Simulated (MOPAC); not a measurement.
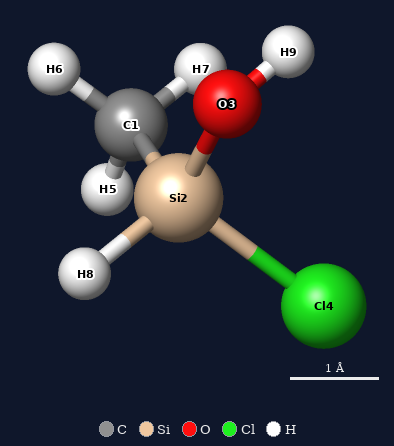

Fig. 1: The structure as given in the input (ball-and-stick view, seen at a tilt; atoms are numbered from 1 in the order of the input). Bond lengths as drawn: Cl–Si 2.12 Å, C–H 1.09 to 1.10 Å, C–Si 1.87 Å, H–O 0.94 Å, H–Si 1.50 Å and O–Si 1.68 Å.

CH5ClOSi (charge +1): single-point calculation

- system: CH5ClOSi, charge +1, multiplicity 2
- method: PM3, unrestricted (MOPAC 23.2.5)

The geometry was optimised with PM3.

## Input (mol.mop)
```
PM3 DOUBLET 1SCF DISP CHARGE=1 AUX(PRECISION=6) THREADS=1


C     -0.650408 +1     0.924204 +1    -0.407273 +1
Si     0.003136 +1    -0.677806 +1     0.295730 +1
O      1.418388 +1    -0.508794 +1     1.190179 +1
Cl     0.500987 +1    -1.903327 +1    -1.357807 +1
H     -1.520342 +1     0.755909 +1    -1.050617 +1
H     -0.960845 +1     1.604616 +1     0.393250 +1
H      0.103105 +1     1.444227 +1    -1.007252 +1
H     -1.008085 +1    -1.401158 +1     1.131507 +1
H      2.147554 +1    -0.079698 +1     0.770349 +1
```

Machine: 1 thread of Arm Neoverse N1, 90 GiB of memory available, shared host.

Launch command:
```bash
mopac mol.mop
```

## Log
```
MOPAC v23.2.5
PM3 CALCULATION RESULTS

 *  PM3        - The PM3 Hamiltonian to be used
 *  DOUBLET    - SPIN STATE DEFINED AS A DOUBLET
 *
 *
 *
 *                 CHARGE ON SYSTEM = +1
 *
 *
 *
 *  1SCF       - DO 1 SCF AND THEN STOP
 *  THREADS=1  - MULTI-THREADING NOT USED
 *  AUX        - OUTPUT AUXILIARY INFORMATION
 *  DISP       - PRINT DISPERSION AND HYDROGEN BOND ENERGIES
PM3 DOUBLET 1SCF DISP CHARGE=1 AUX(PRECISION=6) THREADS=1

   ATOM   CHEMICAL          X               Y               Z
  NUMBER   SYMBOL      (ANGSTROMS)     (ANGSTROMS)     (ANGSTROMS)

     1       C         -0.65040800  *   0.92420400  *  -0.40727300  *
     2      Si          0.00313600  *  -0.67780600  *   0.29573000  *
     3       O          1.41838800  *  -0.50879400  *   1.19017900  *
     4      Cl          0.50098700  *  -1.90332700  *  -1.35780700  *
     5       H         -1.52034200  *   0.75590900  *  -1.05061700  *
     6       H         -0.96084500  *   1.60461600  *   0.39325000  *
     7       H          0.10310500  *   1.44422700  *  -1.00725200  *
     8       H         -1.00808500  *  -1.40115800  *   1.13150700  *
     9       H          2.14755400  *  -0.07969800  *   0.77034900  *

          CARTESIAN COORDINATES

    NO.       ATOM           X           Y           Z

     1         C         -0.6504      0.9242     -0.4073
     2        Si          0.0031     -0.6778      0.2957
     3         O          1.4184     -0.5088      1.1902
     4        Cl          0.5010     -1.9033     -1.3578
     5         H         -1.5203      0.7559     -1.0506
     6         H         -0.9608      1.6046      0.3933
     7         H          0.1031      1.4442     -1.0073
     8         H         -1.0081     -1.4012      1.1315
     9         H          2.1476     -0.0797      0.7703

           Empirical Formula: C H5 O Si Cl  =     9 atoms

      MOLECULAR POINT GROUP   :   C1

 DOUBLET STATE CALCULATION

          UHF CALCULATION, NO. OF ALPHA ELECTRONS =   13
                           NO. OF BETA  ELECTRONS =   12

 -------------------------------------------------------------------------------
 PM3 DOUBLET 1SCF DISP CHARGE=1 AUX(PRECISION=6) THREADS=1

     1SCF WAS SPECIFIED, SO BFGS WAS NOT USED
     SCF FIELD WAS ACHIEVED

                              PM3 CALCULATION

          FINAL HEAT OF FORMATION =         99.31243 KCAL/MOL =     415.52321 KJ/MOL

          TOTAL ENERGY            =     -20105.63043 KCAL/MOL = ELECTRONIC ENERGY + CORE-CORE REPULSION
          ENERGY OF ATOMS         =      20204.94286 KCAL/MOL
                              SUM =         99.31243 KCAL/MOL
          DISPERSION ENERGY       =          0.00000 KCAL/MOL
                              SUM =         99.31243 KCAL/MOL = FINAL HEAT OF FORMATION

          TOTAL ENERGY            =       -871.86265 EV
          ELECTRONIC ENERGY       =      -2287.58834 EV
          CORE-CORE REPULSION     =       1415.72569 EV
          COSMO AREA              =        120.80 SQUARE ANGSTROMS
          COSMO VOLUME            =        110.97 CUBIC ANGSTROMS

          IONIZATION POTENTIAL    =         15.626856 EV
          ALPHA SOMO LUMO (EV)    =        -15.817 -6.053
          BETA  SOMO LUMO (EV)    =        -15.627 -9.688
          NO. OF ALPHA ELECTRONS  =         13
          NO. OF BETA  ELECTRONS  =         12
          MOLECULAR WEIGHT        =         96.5884         POINT GROUP:  C1

          MOLECULAR DIMENSIONS (Angstroms)

            Atom       Atom       Distance
            H     6   Cl     4     4.18435
            H     5    H     9     3.99743
            H     7    H     8     3.55598

          SCF CALCULATIONS        =          1

          WALL-CLOCK TIME         =      0.016 SECONDS
          COMPUTATION TIME        =      0.015 SECONDS

   ATOM   CHEMICAL          X               Y               Z
  NUMBER   SYMBOL      (ANGSTROMS)     (ANGSTROMS)     (ANGSTROMS)

     1       C         -0.65040800  *   0.92420400  *  -0.40727300  *
     2      Si          0.00313600  *  -0.67780600  *   0.29573000  *
     3       O          1.41838800  *  -0.50879400  *   1.19017900  *
     4      Cl          0.50098700  *  -1.90332700  *  -1.35780700  *
     5       H         -1.52034200  *   0.75590900  *  -1.05061700  *
     6       H         -0.96084500  *   1.60461600  *   0.39325000  *
     7       H          0.10310500  *   1.44422700  *  -1.00725200  *
     8       H         -1.00808500  *  -1.40115800  *   1.13150700  *
     9       H          2.14755400  *  -0.07969800  *   0.77034900  *

                             CARTESIAN COORDINATES

   1    C       -0.650408000     0.924204000    -0.407273000
   2   Si        0.003136000    -0.677806000     0.295730000
   3    O        1.418388000    -0.508794000     1.190179000
   4   Cl        0.500987000    -1.903327000    -1.357807000
   5    H       -1.520342000     0.755909000    -1.050617000
   6    H       -0.960845000     1.604616000     0.393250000
   7    H        0.103105000     1.444227000    -1.007252000
   8    H       -1.008085000    -1.401158000     1.131507000
   9    H        2.147554000    -0.079698000     0.770349000

           Empirical Formula: C H5 O Si Cl  =     9 atoms

      MOLECULAR POINT GROUP   :   C1

          ALPHA EIGENVALUES
 -61.52444 -40.77734 -33.93638 -22.20062 -20.10602 -19.46923 -18.78990 -17.92410
 -17.61496 -17.09940 -16.59359 -16.37735 -15.81662  -6.05284  -4.12733  -3.49512
  -3.24161  -0.37129  -0.32031  -0.14861   0.62398

           BETA EIGENVALUES
 -58.96341 -40.77162 -33.70828 -22.06352 -20.00177 -19.22144 -18.62639 -17.73095
 -17.44443 -16.55637 -16.25086 -15.62686  -9.68835  -5.94815  -3.84937  -3.42084
  -2.78927  -0.28243  -0.24205  -0.08018   0.62527

              NET ATOMIC CHARGES AND DIPOLE CONTRIBUTIONS

  ATOM NO.   TYPE          CHARGE      No. of ELECS.   s-Pop       p-Pop
    1          C          -0.322259        4.3223     1.17130     3.15096
    2         Si           1.038448        2.9616     0.95811     2.00344
    3          O          -0.476058        6.4761     1.75516     4.72090
    4         Cl           0.286760        6.7132     1.97212     4.74112
    5          H           0.087329        0.9127     0.91267
    6          H           0.111906        0.8881     0.88809
    7          H           0.085745        0.9143     0.91425
    8          H          -0.046256        1.0463     1.04626
    9          H           0.234385        0.7656     0.76561
 DIPOLE           X         Y         Z       TOTAL
 POINT-CHG.    -1.566    -0.235    -1.249     2.017
 HYBRID         0.480     0.642    -0.102     0.808
 SUM           -1.086     0.407    -1.351     1.781

          ATOMIC ORBITAL ELECTRON POPULATIONS

     Atom    s        px        py        pz
    1  C   1.17130   1.06439   1.02201   1.06456
    2 Si   0.95811   0.70157   0.69846   0.60341
    3  O   1.75516   1.34146   1.77611   1.60333
    4 Cl   1.97212   1.90693   1.33939   1.49481
    5  H   0.91267
    6  H   0.88809
    7  H   0.91425
    8  H   1.04626
    9  H   0.76561

                    (SZ)    =    0.500000
                    (S**2)  =    0.766332

          ATOMIC ORBITAL SPIN POPULATIONS

    Atom   Total    s     px     py     pz
         Atomic
    1  C  0.1765  0.021  0.022  0.104  0.030
    2 Si -0.1146 -0.045 -0.034 -0.026 -0.009
    3  O  0.0061  0.001 -0.000  0.004  0.001
    4 Cl  0.7636  0.002  0.045  0.501  0.216
    5  H -0.0098 -0.010
    6  H -0.0085 -0.009
    7  H -0.0025 -0.002
    8  H  0.1890  0.189
    9  H  0.0003  0.000

 *                    *
 * JOB ENDED NORMALLY *
 *                    *

 TOTAL JOB TIME:             0.03 SECONDS

 == MOPAC DONE ==
```

## Summary

| quantity | value |
| --- | --- |
| outcome | converged |
| total energy | −32.040361 hartree |
| dispersion energy | 0.000000 hartree |
| heat of formation | 99.31 kcal/mol |
| basis functions | 21 |
| ⟨S²⟩ | 0.766 |
| peak memory | 0.071 GiB |

MOPAC's energies along a path are heats of formation.
